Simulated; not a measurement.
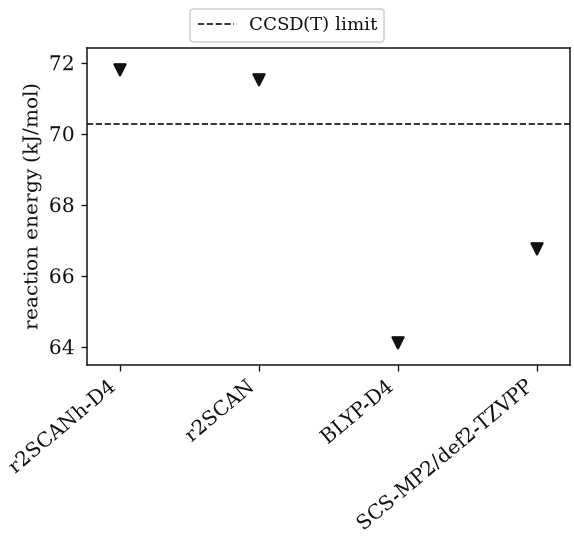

Electronic reaction energy of CH₇FSi₂ (C[SiH2][SiH2]F) + AlBSiNH₅ (B1[NH][AlH][SiH2]1) → CH₇AlBNSi (C[N]1B[SiH2][AlH]1) + Si₂H₅F (F[SiH2][SiH3]) (SMILES in brackets) at several levels (functionals in def2-TZVPP unless a basis is named), isolated molecules at PBE0-D4 triple-zeta geometries, minima by their frequencies, no zero-point or thermal terms. The line is frozen-core CCSD(T) at the basis limit (MP2 extrapolated from triple and quadruple zeta, plus CCSD(T) less MP2 in a smaller set). No dispersion term is added to r2SCAN. The distance of SCS-MP2/def2-TZVPP to the limit includes basis error.

What do zero-point energy and temperature add?

Answer. Zero-point change −4.4 kJ/mol; at 298.15 K and 1 bar the CCSD(T) limit plus thermal terms gives an enthalpy of reaction of 66.2 and a free energy of 65.7 kJ/mol (harmonic PBE0-D4 modes, ideal gas).

Which level comes closest to the line (CCSD(T) limit), and which misses most?

Answer. Closest r2SCAN (71.5 kJ/mol), against 70.3 kJ/mol; farthest BLYP-D4 (64.1 kJ/mol).

Note: one conformer of each flexible molecule.
